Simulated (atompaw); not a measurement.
## Run report: Cl, pseudopotential generation

Chlorine (Cl, Z = 17), core [Ne], reference valence 3s2 3p5, valence charge 7. Computed at this level: PAW (atompaw) potential, PBE, non-relativistic, made with atompaw 4.2.0.5.

### Input
```
Cl 17
GGA-PBE loggrid 1500 logderivrange -4 5 226
3 3 0 0 0 0
3 1 5
0 0 0
c
c
v
c
v
2
1.40 1.30 1.00 0.76
y
1
n
y
2.75
n
y
-0.2
n
custom rrkj vanderbiltortho sinc
bessel
1.40
1.40
1.00
1.40
1.40
```

The lines that ask for output files, and the closing END, are left off the end of the input.

Command:
```bash
atompaw < Cl.input > Cl.log
```

### Log
```
 Completed calculations for Cl (AE)

 Exchange-correlation type: GGA, Perdew-Burke-Ernzerhof

 Radial integration grid is logarithmic
 r0 =   4.7245608E-04 h =   8.0317534E-03   n =      1500 rmax =   8.0000000E+01

 Non-relativistic calculation

 AEatom converged in  31 iterations
   nz     =  17.00
   delta  =       9.195698024184E-16

 All Electron Orbital energies:
  n  l      occupancy      energy
  1  0      2.0000000E+00 -2.0142205E+02
  2  0      2.0000000E+00 -1.8446437E+01
  3  0      2.0000000E+00 -1.5088487E+00
  2  1      6.0000000E+00 -1.4080189E+01
  3  1      5.0000000E+00 -6.3278872E-01

 Total energy
   Total                    :     -919.92517711561334

 ---
 Completed calculations for Cl (SC)

 Exchange-correlation type: GGA, Perdew-Burke-Ernzerhof

 Radial integration grid is logarithmic
 r0 =   4.7245608E-04 h =   8.0317534E-03   n =      1500 rmax =   8.0000000E+01

 Non-relativistic calculation

 SCatom converged in   2 iterations
   nz     =  17.00
   delta  =       2.571242242321E-17

 Valence Electron Orbital energies:
  n  l      occupancy      energy
   3  0      2.0000000E+00 -1.5088487E+00
   3  1      5.0000000E+00 -6.3278872E-01

 Total energy
   Total                    :     -919.92517711831022
   Valence                  :      -78.94682976856214

 PAW parameters:
       lmax =            2
         rc =    1.4073731453271225
        irc =          997
   rc_shape =    1.3091970412564662
    rc_vloc =    1.0042656855377681
    rc_core =   0.76416561811477779
   Vloc: truncated form - Vps(r)=A.sin(qr)/r for r<rc
   Projector type: RRKJ pseudization + Vanderbilt ortho.
   Sinc^2 compensation charge shape zeroed at   1.3092E+00

 Number of basis functions     5
 No.   n  nodes  l      Energy         Cp coeff         Occ
  1    3    2    0   -0.1508849E+01  0.3662755E+02  0.2000000E+01
  2  999    3    0    0.1000000E+01  0.7267858E+01  0.0000000E+00
  3    3    1    1   -0.6327887E+00 -0.9680425E+01  0.5000000E+01
  4  999    2    1    0.2750000E+01 -0.5342000E+00  0.0000000E+00
  5  999    0    2   -0.2000000E+00 -0.3879237E+01  0.0000000E+00

 Eigenvalues of overlap operator (in the basis of projectors):
    1        1.48371171E-01
    2        2.31201918E-01
    3        9.37292803E+00
    4        3.83346980E+01
    5        1.46023244E+02

 Orbital leakage outside PAW augmentation regions
   orb  is_core?  %out_of_sphere
   1 0    T           0.00
   2 0    T           0.05
   3 0    F          54.14
   2 1    T           0.07
   3 1    F          67.42

 Summary of PAW energies
   Total valence energy     :    -78.94682944497995
   Smooth energy            :     19.99258175125018
   One center               :    -98.93941119623013
   Smooth kinetic           :     10.62354883529706
   Vloc energy              :      0.47794742899894
   Smooth exch-corr         :    -13.18044542663034
   One-center xc            :    -42.75147771762629
```

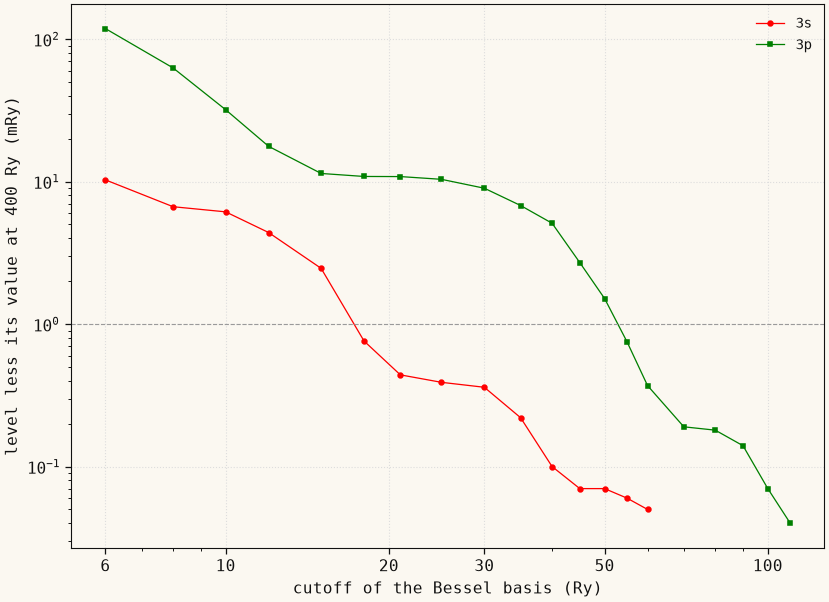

Figure 1. The pseudo-atom Hamiltonian at the reference potential is diagonalised in spherical Bessel functions (20 bohr box) up to the cutoff. Curves: distance of each valence level from its value at 400 Ry.

- Cutoffs for 10 and 1 mRy in the occupation-weighted sum of levels: 50 Ry and 70 Ry, on the ladder of cutoffs that was run.
- Cutoffs from which each level stays within 1 mRy: 3s: 18 Ry; 3p: 55 Ry.
- Hardest occupied shell: 3p: its level needs 55 Ry to come within 1 mRy, against 18 Ry for 3s.

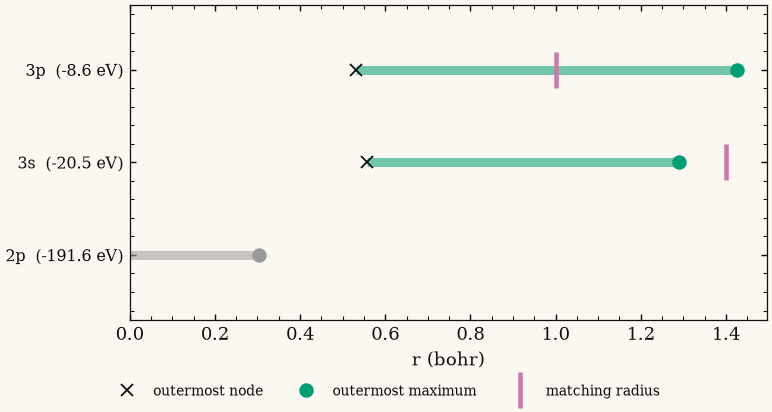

Figure 2. Outer shells of the all-electron reference atom: each bar runs from the outermost node (or the nucleus) to the outermost maximum of u(r); the tick is the radius chosen for the pseudo-wave. Shells without a tick have no pseudo-wave of their own. Levels, nodes and maxima are from ld1.x, non-relativistic.

- Radii against the shells: 3s: 1.40 bohr, outside the maximum; 3p: 1.00 bohr, between node and maximum.

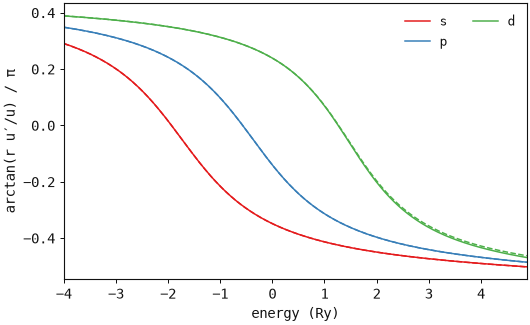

Figure 3. Unwrapped phase arctan(r u′/u) in units of π against energy, all-electron (solid) and pseudo (dashed); the pseudo phase is matched to the all-electron one at the reference energy. Here u = r R(r).

- Poles, where the radial function vanishes at the test radius: s: all-electron at 4.7 Ry, pseudo at 4.7 Ry; p: all-electron at no energy in the range, pseudo at no energy in the range; d: all-electron at no energy in the range, pseudo at no energy in the range.
- Ghost states: the plot shows none: the two phases stay within 0.03 rad of each other in all channels drawn. The separate test gives: no ghost state below the valence levels in the s, p, d, f channels.
- Range over which the phases agree within 0.05 rad: s: over the whole range drawn; p: over the whole range drawn; d: over the whole range drawn.

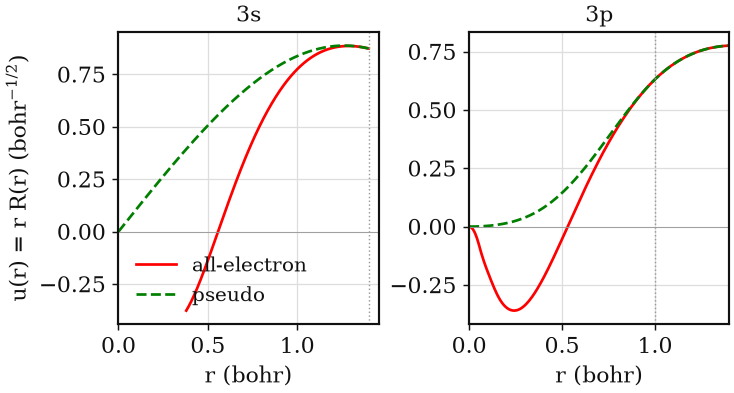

Figure 4. Partial waves u(r) = r R(r), all-electron (solid) and pseudo (dashed). Dotted lines mark the matching radii. The innermost oscillations of some all-electron curves aren't drawn. Pseudo-waves: 3s has no node; 3p has no node.

### Key numbers

- outcome: generated
- cutoffs needed: 50 Ry and 70 Ry (the cutoffs, on a coarse ladder, from which the occupation-weighted sum of valence levels, in a spherical-Bessel basis at the reference potential, stays within 10 and 1 mRy of its value at 400 Ry); ghost states and empty shells don't enter this sum
- ghost test: no ghost state below the valence levels in the s, p, d, f channels (spherical-Bessel basis up to 400 Ry, 20 bohr box)
- lowest eigenvalue of the overlap operator S in a Bessel basis (separate test): 0.14 (p channel)
- overlap eigenvalues printed by atompaw (projector basis): 0.148, 0.231, 9.37, 38.3, 146
- share of each valence orbital outside the PAW sphere: 3s 54 %, 3p 67 %
- range over which the phases arctan(r u′/u) at the test radius agree within 0.05 rad (a looser test near the poles than one of phase shifts): s: over the whole range computed; p: over the whole range computed; d: over the whole range computed
- valence energy, all-electron and PAW: −78.9468 and −78.9468 Ry
- hardware: 1 CPU thread, shared host
- wall time: 0.75 s
